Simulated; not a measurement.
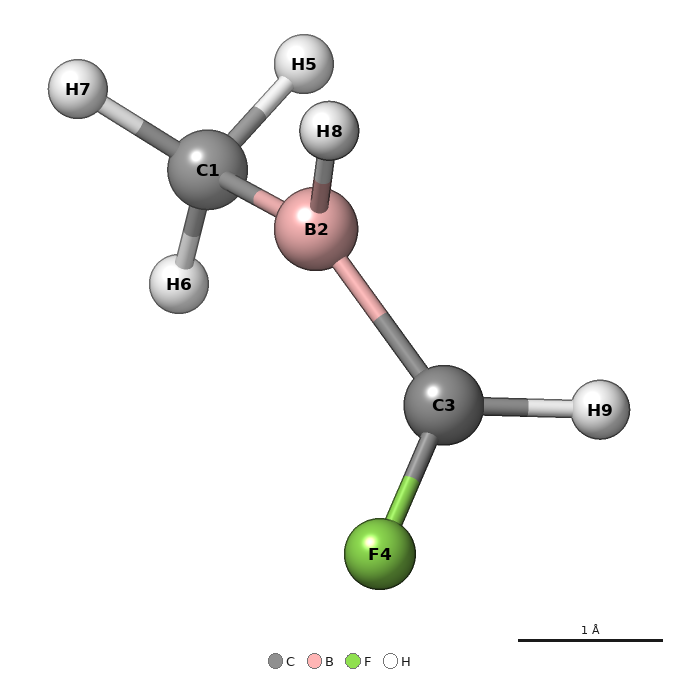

Orthographic view with a scale bar. Charge +1, singlet. The computed structure is the end point of a PBE0-D4/def2-TZVP optimisation. No frequency run is at hand to confirm it as a minimum.

Write Cartesian coordinates in Å in the frame of the picture: x to the right, y up, z towards the viewer, origin at the mean of the atomic positions.

```xyz
9
C2H5BF
C   -0.75   0.62  -0.84
B    0.01   0.21   0.42
C    0.90  -1.01   0.69
F    0.45  -2.05   1.25
H   -0.08   1.36  -1.32
H   -0.95  -0.17  -1.56
H   -1.65   1.19  -0.60
H    0.10   0.90   1.42
H    1.98  -1.05   0.53
```

The PBE0-D4/def2-TZVP relaxation behind this (9 atoms in its input) needed 66 s of wall time on 2 threads of Arm Neoverse V2. The host was shared with other jobs. The program was a development build.
